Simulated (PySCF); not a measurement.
# C2H3BF4: the cost of one run

The runs use PySCF 2.14.0, with density-fitted response routines of our own; the level of theory stands in each step. All values are computed, except where a source is named. Atoms count from 0, in the outputs and in this text.

### Step 1. The molecule as given

10 atoms, charge 0, multiplicity 1; geometry from: GFN2-xTB. The atoms were then displaced at random by about 0.01 Å, so the start is not that level's minimum.

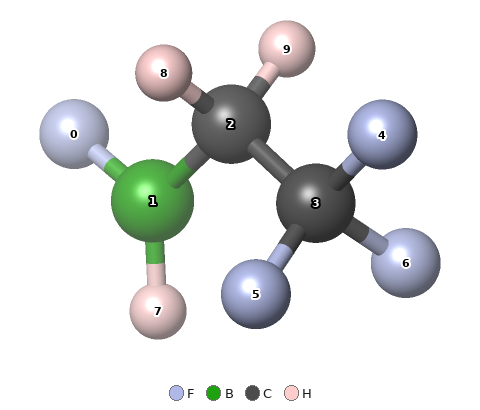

As it starts; fluorine light blue, boron green, carbon dark grey, hydrogen pink, atoms numbered.

### Step 2. Relaxing the molecule at PBE0-D3(BJ)/def2-SVP

The job: settings as JSON, then the geometry in Å.

```
{"job": {"xc": "PBE0", "basis": "def2-SVP", "d3": "d3bj", "grid": 1, "shake": 0.01, "kind": "geom"}, "charge": 0, "multiplicity": 1}
F      2.628400     0.139770     0.188790
B      1.405700     0.354480    -0.306490
C      0.175950    -0.302960     0.471540
C     -1.124310    -0.037340    -0.136920
F     -2.158280    -0.619680     0.550900
F     -1.454650     1.273750    -0.199240
F     -1.245270    -0.514680    -1.385780
H      1.331920     1.004720    -1.284720
H      0.165900     0.067940     1.530490
H      0.325090    -1.386920     0.550370
```

On the command line:

```sh
OMP_NUM_THREADS=1 python probes_run.py task.json out
```

One launch serves the whole session: the jobs run in the order shown.

**Question.** How long does this first job take on 1 thread of Arm Neoverse V2, shared host, and how much memory does it need?

About 45 s, with a peak of 0.46 GiB.
